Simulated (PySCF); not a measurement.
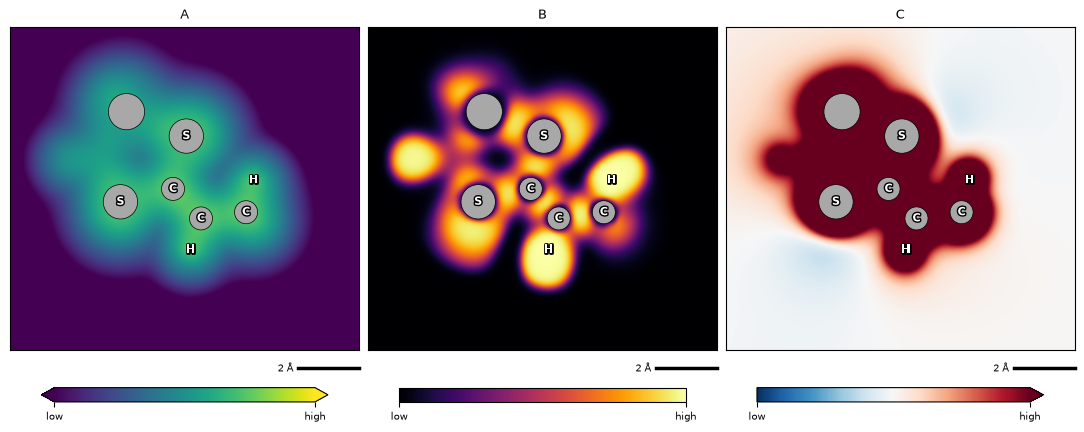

C₄H₈S₂Si (SMILES C/C=C1/SC[SiH2]S1): 3 fields on the plane of atoms C1, C2 and C3, with unlabelled colour scales. Grey discs cover the atomic cores.

Geometry: GFN2-xTB.

All numbers below come from PySCF 2.14.0, PBE0/pcSseg-1, SCF density, gas phase, non-relativistic.

| atom | x (Å) | y (Å) | z (Å) |
| --- | --- | --- | --- |
| C | 2.7920 | -0.5404 | 0.1407 |
| C | 1.4859 | -0.9449 | -0.4474 |
| C | 0.3543 | -0.2501 | -0.3748 |
| S | -1.0854 | -0.8265 | -1.2370 |
| C | -2.3825 | -0.2235 | -0.1112 |
| Si | -1.8858 | 1.5305 | 0.4309 |
| S | 0.2422 | 1.3042 | 0.4903 |
| H | 3.1791 | -1.3364 | 0.7758 |
| H | 3.5184 | -0.3636 | -0.6522 |
| H | 2.6842 | 0.3681 | 0.7264 |
| H | 1.4672 | -1.8798 | -0.9919 |
| H | -3.3072 | -0.2430 | -0.6805 |
| H | -2.4705 | -0.9242 | 0.7185 |
| H | -2.3451 | 1.8293 | 1.7769 |
| H | -2.2513 | 2.5083 | -0.5865 |

Q: The panels show electron density, electron localisation function and electrostatic potential in some order. Assign them.

A: Panel A: electron density. Panel B: electron localisation function. Panel C: electrostatic potential (strongly positive close to the atoms, with negative regions outside electron-rich atoms). From the grid: C–C (1.33 Å): ρ is about 2.3 e/Å³ halfway; the ELF peaks at about 0.90 between the atoms: a short, multiple covalent bond. C–S (1.77 Å): ρ is about 1.3 e/Å³ halfway; the ELF peaks at about 0.90 between the atoms (a covalent bond).

Timing: the PBE0/pcSseg-1 NMR shielding run behind this (15 atoms in its input) needed 55 s of wall time on one thread of Arm Neoverse N1, with a peak memory of 0.89 GiB. The host was shared with other jobs, which can slow a run.
